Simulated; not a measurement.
System: AlBiH₂ (slab), 4 atoms in the cell, chair type. Starting structure of the relaxation:

```yaml
crystal:
  lattice:
    - [4.57142, 0.00000, 0.00000]
    - [-2.28571, 3.95896, 0.00000]
    - [0.00000, 0.00000, 32.00000]
  atoms:
    - { symbol: Al, position: [0.33333, 0.66667, 0.51208] }
    - { symbol: Bi, position: [0.66667, 0.33333, 0.48671] }
    - { symbol: H, position: [0.33333, 0.66667, 0.56192] }
    - { symbol: H, position: [0.66667, 0.33333, 0.43085] }
```

Level of theory: DFT PBE+D3(BJ), scalar-relativistic, plane waves, PAW, no spin polarisation, 6×6×1 k mesh, 420 eV cutoff, Gaussian smearing of 0.02 eV.

What does the potential across the slab give for the band edges against vacuum?

From the vacuum level at the right face the ionisation potential is 5.72 eV and the electron affinity 4.60 eV; at the left face they are 4.97 and 3.85 eV. The slab's gap, their difference before rounding, is 1.12 eV. The vacuum levels differ by 0.75 eV, so the slab carries a dipole along its normal. The outermost atoms are 4.2 Å apart, which leaves 27.8 Å of vacuum in a cell 32.0 Å high.

Spin-orbit coupling is left out, which matters for Bi.

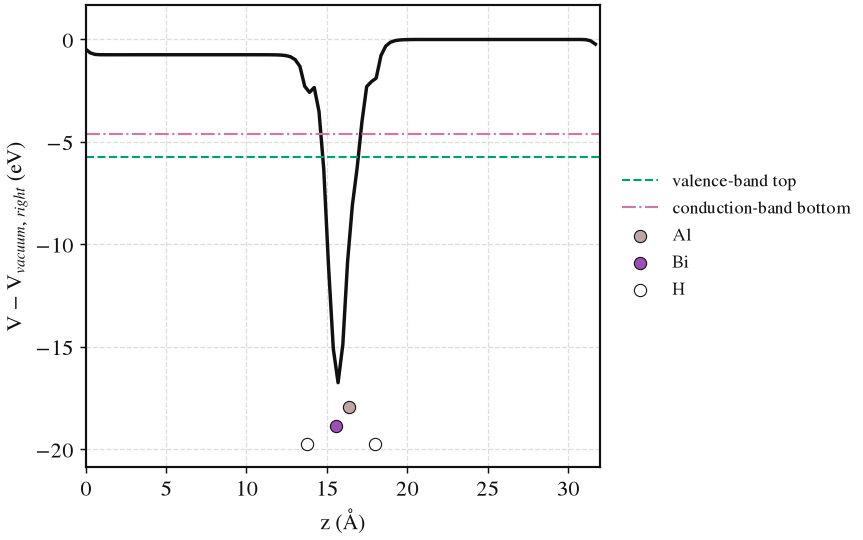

Plane-averaged electrostatic potential energy of an electron across the slab; circles at the bottom mark the heights of the atoms (positions after relaxation).

Cost: the PBE+D3(BJ) cell relaxation behind this (4 atoms in its input) took 37 s on one thread of Arm Neoverse N1, with a peak memory of 0.55 GiB. Command: `dft run input.yaml --threads 1 --pin off --max-ram 2560MiB --backend cpu --events-out ev --progress --plain --runs-dir out`. The host was shared with other jobs. The program was a development build.
